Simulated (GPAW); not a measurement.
**AlN (honeycomb monolayer): changed settings of a GW run in GPAW**

Aim: change inputs of a GW run on AlN (honeycomb monolayer) and see what moves.

Method: LDA and many-body steps on it, plane waves, in GPAW 26.7.0.

## Step 1: Set-up

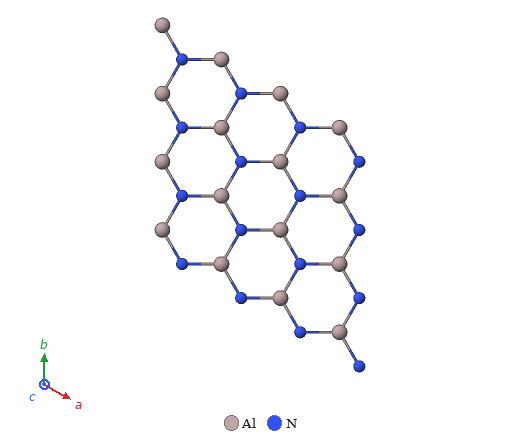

The starting structure, seen from above (aluminium light grey, nitrogen blue). 4×4×1 cells are drawn.

The cell holds 2 atoms: 1 Al and 1 N. Cell: a = 3.092 Å, b = 3.092 Å, c = 11.400 Å, α = 90.0°, β = 90.0°, γ = 120.0°. Vacuum lies along c.

Coordinates:

```cif
data_structure
_symmetry_space_group_name_H-M 'P 1'
_symmetry_Int_Tables_number 1
_cell_length_a 3.0918
_cell_length_b 3.0918
_cell_length_c 11.4000
_cell_angle_alpha 90.000
_cell_angle_beta 90.000
_cell_angle_gamma 120.000
_cell_volume 94.38
loop_
_atom_site_label
_atom_site_type_symbol
_atom_site_fract_x
_atom_site_fract_y
_atom_site_fract_z
_atom_site_occupancy
Al1 Al 0.33333 0.66667 0.50000 1
N2 N 0.66667 0.33333 0.50000 1
```

The structure was relaxed with LDA. The runs that relaxed it are not among those shown.

## Step 2: Base

This step: GPAW 26.7.0; G0W0 on LDA, plane waves, PAW.

G0W0 replaces the xc potential by the self-energy, built once from these orbitals. Only a window of levels is corrected, while the sums run over the empty bands that the input names.

Contents of run.py:

```python
import json
import numpy as np
from gpaw.mpi import world
from gpaw.response.g0w0 import G0W0

gw = G0W0('full.gpw',
    filename='gw',
    kpts=[0, 9],
    bands=(2, 6),
    ecut=30,
    nbands=35,
    truncation='2D',
    integrate_gamma='sphere',
    q0_correction=True,
    frequencies={'type': 'nonlinear', 'domega0': 0.15, 'omega2': 15.0},
    eta=0.1,
    nblocksmax=True)
gw.calculate()
res = {mode: {k: v for k, v in r.items() if k != 'sigma_eskwn'}
       for mode, r in gw.all_results.items()}

if world.rank == 0:
    with open('result.json', 'w') as f:
        json.dump(res, f, default=lambda x: x.tolist())
```

Command:

```bash
$ mpirun -n 16 gpaw python run.py
```

Numbers of over 12 decimals in the logs are rounded to 6 here.

The program printed:

```text
Using integrator: PointIntegrator
NonLinearFrequencyDescriptor(from 0.000 to 43.686 eV, 133 points)
Nonperiodic BCs:  [False False  True]
Using integrator: PointIntegrator
NonLinearFrequencyDescriptor(from 0.000 to 43.686 eV, 133 points)
Nonperiodic BCs:  [False False  True]
Applying analytical 2D correction to W:
    Evaluating Gamma point contribution to W on a 13x13x1 grid
  ___  _ _ _
 |   || | | |
 | | || | | |
 |__ ||_____|
 |___|

BZ k-points: Symmetries present (total): 12

  [... matrices ...]
144 k-points: 12 x 12 x 1 Monkhorst-Pack grid + [1/24,1/24,0.000000]
19 k-points in the irreducible part of the Brillouin zone
       k-points in crystal coordinates                weights
   0:    -0.00000000   -0.00000000    0.00000000          1/144
   1:     0.08333333   -0.00000000    0.00000000          6/144
   2:     0.16666667   -0.08333333    0.00000000          6/144
   3:     0.16666667   -0.00000000    0.00000000          6/144
   4:     0.25000000   -0.08333333    0.00000000         12/144
   5:     0.25000000   -0.00000000    0.00000000          6/144
   6:     0.33333333   -0.16666667    0.00000000          6/144
   7:     0.33333333   -0.08333333    0.00000000         12/144
   8:     0.33333333   -0.00000000    0.00000000          6/144
   9:     0.33333333    0.33333333    0.00000000          2/144
          ...
  18:     0.50000000    0.50000000    0.00000000          3/144

Distributing spins, k-points and bands (1 x 2 x 4) over 4 processes
Number of blocks: 4

Quasi particle states:
k-points (IBZ indices): [0, 9]
Band range: (2, 6)
  [... matrices ...]
Computational parameters:
Plane wave cut-off: 30 eV
Number of bands: 35
Coulomb cutoff: 2D
Broadening: 0.1 eV

fxc modes: GW
Kernel: RPA
Using full-frequency real axis integration
Summing all q:

Calculating screened Coulomb potential
2D Coulomb truncation
NonLinearFrequencyDescriptor(from 0.000 to 43.686 eV, 133 points)
Removing empty qpoint cache files...

Calculating chi0 body with:
    Ground state adapter containing:
    Number of spins: 1
    Number of kpoints: 144
    Number of irreducible kpoints: 19
    Number of completely occupied states: 4
    Number of partially occupied states: 4
    Occupied states memory: 1.38427734375 M / cpu

    Linear response parametrization:
    q_c: [-2.0816681711721685e-17, -2.0816681711721685e-17, 0.0]
    Number of frequency points: 133
    Planewave cutoff: 30.0
    Number of bands: 35
    Number of planewaves: 41
    Broadening (eta): 0.1
    comm.size: 16
    kncomm.size: 4
    blockcomm.size: 4

    Memory estimate of potentially large arrays:
        chi0_wGG: 0.852863 M / cpu
Integrating chi0 body.

Symmetries of q_c:
    Direct symmetries (Uq -> q): 12
    Indirect symmetries (TUq -> q): 12
In total 24 allowed symmetries.

  [... matrices ...]
19 groups of equivalent kpoints. 86.805556% reduction.

Integral kind: spectral function
Integrating chi0 head and wings.

Symmetries of q_c:
    Direct symmetries (Uq -> q): 12
    Indirect symmetries (TUq -> q): 12
In total 24 allowed symmetries.

  [... matrices ...]
19 groups of equivalent kpoints. 86.805556% reduction.

Integral kind: spectral function wings

Calculating chi0 body with:
    Ground state adapter containing:
    Number of spins: 1
    Number of kpoints: 144
    Number of irreducible kpoints: 19
    Number of completely occupied states: 4
    Number of partially occupied states: 4
[... the further q-points ...]

Results:
f:      Occupation numbers
eps:     KS-eigenvalues [eV]
vxc:     KS vxc [eV]
exx:     Exact exchange [eV]
sigma:   Self-energies [eV]
dsigma:  Self-energy derivatives
Z:       Renormalization factors
qp:      QP-energies [eV]

k-point 0 (0): (-0.000, -0.000, 0.000)                GW
band       f     eps     vxc     exx   sigma  dsigma       Z      qp
                                                                   GW
   2   1.000  -3.803 -18.117 -22.237   3.159  -0.269   0.788  -4.560
   3   1.000  -3.803 -18.117 -22.237   3.159  -0.269   0.788  -4.560
   4   0.000  -0.107  -7.770  -4.256  -1.959  -0.160   0.862   1.233
   5   0.000   2.251  -5.544  -2.887  -1.319  -0.142   0.876   3.422

k-point 1 (9): (0.333, 0.333, 0.000)                GW
band       f     eps     vxc     exx   sigma  dsigma       Z      qp
                                                                   GW
   2   1.000  -6.821 -15.399 -20.466   3.522  -0.348   0.742  -7.967
   3   1.000  -3.110 -15.827 -19.540   2.628  -0.270   0.788  -3.965
   4   0.000   2.942  -8.937  -4.078  -2.590  -0.214   0.824   4.810
   5   0.000   5.105 -10.606  -5.198  -2.802  -0.287   0.777   7.130
```

Elapsed: 26 s, on 16 MPI ranks of Arm Neoverse V2, shared host; peak memory 4.1 GiB.

Numbers from this step:

```yaml
g0w0_gap_on_the_points_computed: 5.199 eV
least_direct_g0w0_gap_on_the_computed_points: 5.793 eV
z_at_the_valence_top: 0.7876
z_at_the_conduction_bottom: 0.8617
starting_gap_on_the_mesh: 3.003 eV
k_of_the_valence_top: 0.3333, 0.3333, 0
k_of_the_conduction_bottom: 0, 0, 0
```

The gap on the mesh goes from 3.00 eV to 5.20 eV, a correction of +2.20 eV.

## Step 3: Point off the mesh

run.py: that of step 2 with these lines changed.

```diff
@@ -7,6 +7,6 @@
     filename='gw',
-    kpts=[0, 9],
+    kpts=[[0.137, 0.291, 0]],
     bands=(2, 6),
-    ecut=30,
-    nbands=35,
+    ecut=40,
+    nbands=54,
     truncation='2D',
```

Command:

```bash
$ mpirun -n 16 gpaw python run.py
```

The program printed:

```text

--- the script ended with ---
AssertionError
```

Wall time 13 s (16 MPI ranks); peak memory 2.8 GiB.

The run stopped with an error after 13 s.

The fault put into this input: point off the mesh.

## Step 4: Side by side

Times are wall times on 16 MPI ranks of Arm Neoverse V2, shared host, good to a factor of about two.

```tsv
run	mesh	bands	screening cutoff (eV)	DFT gap (eV)	gap on the mesh (eV)	direct (eV)	time
base	12×12×1	35	30	3.003	5.199	5.793	26 s
```

## Step 5: What came out

```yaml
base: 5.199 eV
known_limits: not at the basis limit
```

In words: Bands and cutoff are finite, so the gap is not at the basis limit. The miss can reach some tenths of an eV and take either sign; the mesh is an error of its own. These stock PAW sets were not made for GW. In the G0W0 run levels were corrected at 2 k points alone, so a gap called «on the mesh» is the least over those, and an edge elsewhere would be missed. Mesh or cutoff lie under what a gap needs, so these runs test behaviour and cost; their gaps are not to be quoted.

[Paths, hosts, dates, memory and timing lines, banners, echoed tables and standing remarks are left out of the program output.]

[Logs are printed without paths, hosts, clocks, repeated set-up lines and the standing remarks that a program may print on its own settings, such as how far it seeks lower states.]

[Runs of the session that timed out or met a known fault of the program may be left out.]

[Hosts, paths, dates, database ids (printed as entryN), source tags and the programs' standing remarks are cut or masked in the printed files.]
